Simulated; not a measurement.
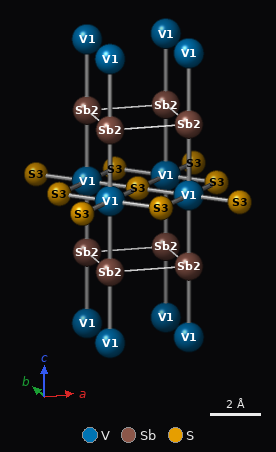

Crystalline VSbS (a generated structure, set up in P4/mmm) (coarse preliminary run), before the relaxation. The picture is a ball-and-stick view of the cell of the calculation, seen slightly off an axis.

Method: DFT PBE, scalar-relativistic, plane waves, PAW.

Input file:
```yaml
crystal:
  lattice:
    - [3.2817710342, 0.0, 0.0]
    - [0.0, 3.2817710342, 0.0]
    - [0.0, 0.0, 5.8665928662]
  atoms:
    - { symbol: V, position: [0.0, 0.0, 0.5], spin: 1.55 }
    - { symbol: Sb, position: [0.0, 0.0, 0.0] }
    - { symbol: S, position: [0.5, 0.5, 0.5] }
basis:
  ecutwfc: 420
kpoints:
  mp_grid: { grid: [6, 6, 4] }
hamiltonian:
  xc: pbe
scf:
  occupations: { method: gaussian, width: 0.1 }
  lower_state_search: "off"
output:
  forces: true
  stress: true
  eigenvalues: true
  populations: true
magnetization:
  spin_polarized: true
relax:
  adjacent_minimum: "off"
  f_tol: 0.04
  max_steps: 70
  cell: { stress_tol: 0.4 }
```

Run as
```bash
dft run input.yaml --threads 1 --pin off --max-ram 2560MiB --backend cpu --events-out ev --progress --plain --runs-dir out
```

What does the optimiser find from here?

Answer. The atoms keep their places relative to the cell (all moves are under 0.005 Å). Cell: a = b 3.282 → 3.283 Å (0.0 %), c 5.867 → 5.813 Å (−0.9 %). Volume −0.8 %. Near-neighbour distances that change, for instance: V1–Sb2 2.933 → 2.907 Å. The space group stays P4/mmm (No. 123). The energy falls by 0.8 meV per atom in 1 accepted move (2 points after the start). All forces vanish by symmetry, so only the cell relaxes. Pressure: −0.30 GPa at the start and 0.03 GPa at the end. At 1 point the geometry stayed and the basis and grid were re-selected for the new cell (energy shift of less than 0.05 meV per atom at most each time).

The structure at the end:

```
V Sb S
1.0
     3.28313    0.00000    0.00000
     0.00000    3.28313    0.00000
     0.00000    0.00000    5.81301
V Sb S
1 1 1
Direct
  0.00000 0.00000 0.50000
  0.00000 0.00000 0.00000
  0.50000 0.50000 0.50000
```

The end point in the same view:

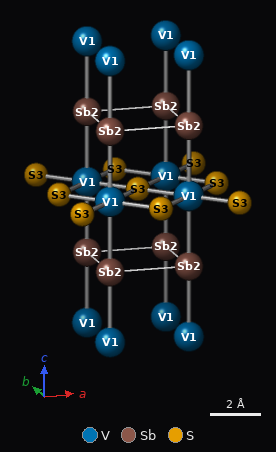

Cost: the PBE cell relaxation behind this (3 atoms in its input) took 29 s (wall time) on one thread of Arm Neoverse N1, with a peak memory of 0.39 GiB. The host was shared, and the program was a development build.
